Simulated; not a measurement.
**BNH$_{3}$Cl$_{3}$: frequency calculation**

The run: frequency calculation of BNH$_{3}$Cl$_{3}$. Method and program: RKS CAM-B3LYP-D4/def2-SVP.

It belongs to a series of runs on one base structure; here: vibrations at the highest image of the band. Figures and captions count atoms from 1; the log counts them from 0 in places.

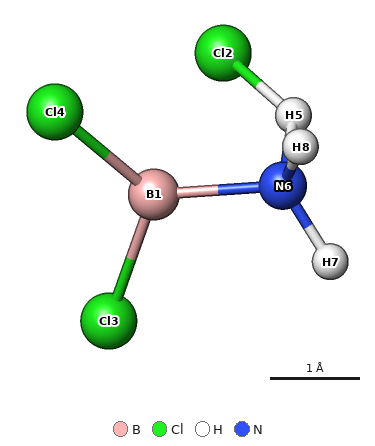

Figure 1. The structure (ball-and-stick view, seen at a tilt; atoms are numbered from 1 in the order of the input). Bond lengths as drawn: B–Cl 1.75 Å, B–N 1.51 Å, Cl–H 1.58 Å and H–N 1.02 to 1.26 Å.

The input
```yaml
crystal:
  periodic: [false, false, false]
  atoms:
    - { symbol: B, position_ang: [-0.055236, 0.248493, -0.726297] }
    - { symbol: Cl, position_ang: [2.020187, 0.569201, 0.675247] }
    - { symbol: Cl, position_ang: [0.447036, -0.808478, -2.030103] }
    - { symbol: Cl, position_ang: [-0.643024, 1.870874, -1.029472] }
    - { symbol: H, position_ang: [0.641093, -0.119207, 1.022109] }
    - { symbol: "N", position_ang: [-0.497117, -0.408433, 0.553766] }
    - { symbol: H, position_ang: [-0.653935, -1.414368, 0.492874] }
    - { symbol: H, position_ang: [-1.259104, 0.062019, 1.041877] }
basis:
  gaussian: { orbitals: def2-SVP }
hamiltonian:
  xc: cam_b3lyp
  dispersion: d4
phonons: {}
```

Command:
```bash
dft run input.yaml --threads 2 --pin off --max-ram 3072MiB --backend cpu --events-out ev --progress --plain --runs-dir out
```

Output
```
Engine: dft, x86_64-unknown-linux-gnu
Functional definition: CAM-B3LYP
  parameter alpha = 0.19
  parameter beta = 0.46
  parameter omega = 0.33/bohr
  parameter ac = 0.81
  exchange = (1 - alpha - beta)*b88_x + beta*b88_x_sr(omega) + alpha*exact_x + beta*exact_x_lr(omega)
  correlation = (1 - ac)*vwn5_c + ac*lyp_c
1009 factors; integrals over basis functions are off by at most 5.0e-4 eV
301 factors; integrals over basis functions are off by at most 4.9e-7 eV
mean field evaluation 1: about -39769.7127 eV, gradient 3.8e1 eV
mean field evaluation 2: about -39770.1538 eV, gradient 3.6e1 eV
mean field evaluation 4: about -39772.6557 eV, gradient 1.2e0 eV
mean field evaluation 8: about -39772.7017 eV, gradient 2.4e-2 eV
mean field -39772.70167382 eV, -1461.6198276074 hartree, gradient 6.9e-5 eV, S^2 0.000000; 0 other end points of the search recorded, 0 dependent functions left out
the calculation of the forces begins
reference -39772.70178079 eV, -1461.6198315384 hartree; 33, 33 occupied and 64, 64 virtual orbitals, 1009 factors
these checks for a lower state are left out or cut short: stability, starts, cluster_reference, orbital_swaps, neighbouring_geometries, increment
1009 factors; integrals over basis functions are off by at most 5.0e-4 eV
301 factors; integrals over basis functions are off by at most 4.9e-7 eV
mean field evaluation 16: about -39772.6592 eV, gradient 2.5e-1 eV
mean field -39772.70165272 eV, -1461.6198268319 hartree, gradient 1.3e-6 eV, S^2 0.000000; 0 other end points of the search recorded, 0 dependent functions left out
[... from here on the field's lines of each further geometry are left out, up to the last ...]
the calculation of the forces begins
reference -39772.70175019 eV, -1461.6198304138 hartree; 33, 33 occupied and 64, 64 virtual orbitals, 1009 factors
these checks for a lower state are left out or cut short: stability, starts, cluster_reference, orbital_swaps, neighbouring_geometries, increment
1009 factors; integrals over basis functions are off by at most 5.0e-4 eV
301 factors; integrals over basis functions are off by at most 4.9e-7 eV
mean field -39772.70162475 eV, -1461.6198258042 hartree, gradient 1.0e-6 eV, S^2 0.000000; 0 other end points of the search recorded, 0 dependent functions left out
the calculation of the forces begins
reference -39772.70173171 eV, -1461.6198297347 hartree; 33, 33 occupied and 64, 64 virtual orbitals, 1009 factors
WARN: phonons: modes at or below zero, which the zero-point energy, F, S and C_V leave out: 1, the lowest at -1061.66 cm⁻¹. A minimum has none, and a first-order saddle one
Total energy: -39772.91406874 eV, -1461.6276329767 hartree
Atom 0 at    -0.055236     0.248493    -0.726297 Å, force     0.002648    -0.001027     0.010487 eV/Å
Atom 1 at     2.020187     0.569201     0.675247 Å, force    -0.002085    -0.000704     0.000406 eV/Å
Atom 2 at     0.447036    -0.808478    -2.030103 Å, force     0.000279    -0.001855    -0.003632 eV/Å
Atom 3 at    -0.643024     1.870874    -1.029472 Å, force    -0.001207     0.003394    -0.002897 eV/Å
Atom 4 at     0.641093    -0.119207     1.022109 Å, force     0.001153     0.004456    -0.001866 eV/Å
Atom 5 at    -0.497117    -0.408433     0.553766 Å, force    -0.012518    -0.011864     0.001627 eV/Å
Atom 6 at    -0.653935    -1.414368     0.492874 Å, force     0.004788     0.001343    -0.004100 eV/Å
Atom 7 at    -1.259104     0.062019     1.041877 Å, force     0.006942     0.006258    -0.000024 eV/Å
Dipole moment:    -0.929037    -0.484716     0.285649 e Å
Vibrations: -1061.66 124.55 143.80 268.43 285.24 363.13 458.22 485.88 607.88 836.11 865.26 1136.29 1150.97 1316.76 1491.46 1589.69 3528.32 3627.31 cm⁻¹, zero-point energy 1.133172 eV
```

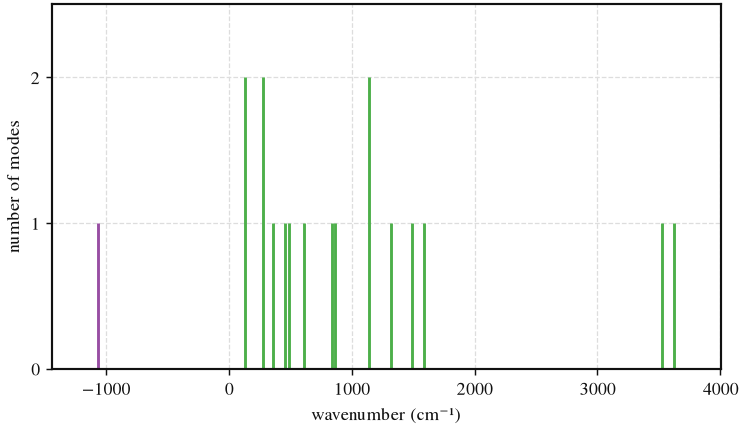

Figure 2. Harmonic vibrational wavenumbers from the force constants; neighbouring modes closer than 21 cm⁻¹ are counted in one stick, and imaginary ones are drawn at negative wavenumbers. 18 modes from 1062i to 3627 cm⁻¹, 1 imaginary beyond 8i (1062i cm⁻¹): a first-order saddle point, if the geometry is stationary.

Summary

```json
{"quantity": "outcome", "value": "converged"}
{"quantity": "total energy", "value": "−39772.9141 eV"}
{"quantity": "mean-field energy", "value": "−39772.7018 eV"}
{"quantity": "largest force (length of the vector)", "value": "0.017 eV/Å"}
{"quantity": "hardware", "value": "2 threads of AMD EPYC (Zen 5), 16 GiB of memory available, shared host"}
{"quantity": "wall time", "value": "34 s (CPU time 64 s)"}
{"quantity": "peak memory", "value": "0.27 GiB"}
```
